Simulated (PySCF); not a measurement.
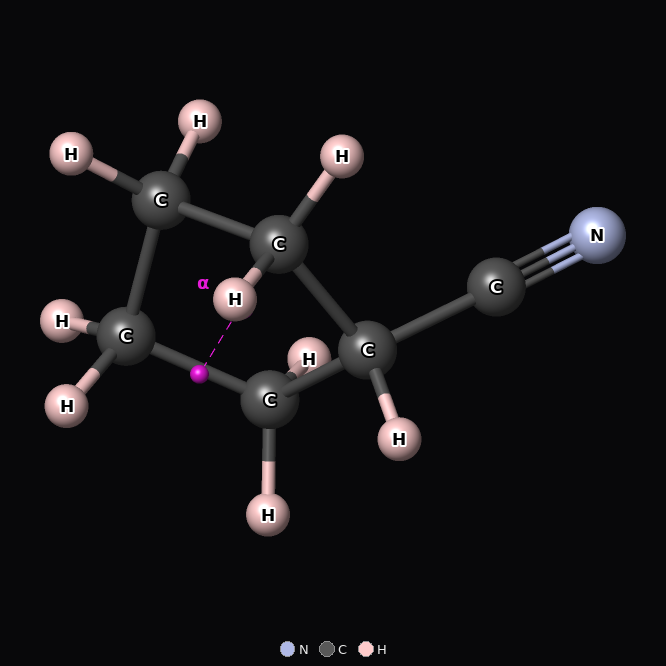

The small points mark where nucleus-independent chemical shifts (NICS) were computed: at the centre of each lettered ring and 1 Å above and below it. The geometry was computed by an optimisation with PBE0-D3(BJ)/def2-SVP. No frequency run is at hand to confirm it as a minimum. Level of theory: GIAO OPBE/pcSseg-1 NMR shielding, non-relativistic, gas phase (PySCF 2.14.0).

Give NICS(0), NICS(1) and the out-of-plane component NICS(1)zz for each ring (means of the two sides).

```csv
ring,members,NICS(0),NICS(1),NICS(1)zz
α,C5,−6.0,−4.2,−4.5
```

Values in ppm.

What do the values say about the ring currents?

Answer. Ring α: weak, as in a non-aromatic ring. NICS is one index among several.

Run time: the OPBE/pcSseg-1 NMR shielding run behind this (16 atoms in its input) took 43 s of wall time on one thread (processor not recorded).
